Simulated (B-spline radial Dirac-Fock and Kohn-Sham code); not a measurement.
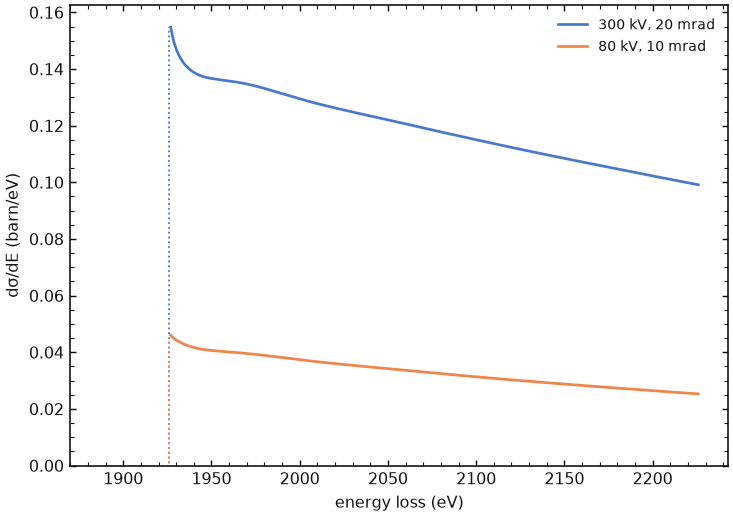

Energy-differential cross section of an inner-shell edge in electron energy loss, for the beam voltage and collection angle in the key. The figure is for neutral fermium, N1 (4s) edge at 1925.9 eV (a computed orbital energy). Method: the first Born approximation on oscillator strengths in a Dirac–Hartree–Slater potential with a Latter tail, continuum alone (no white lines or fine structure) (computed with a B-spline radial code).

### What shape has the edge at 300 kV, 20 mrad?

A saw-tooth edge that is largest at threshold.
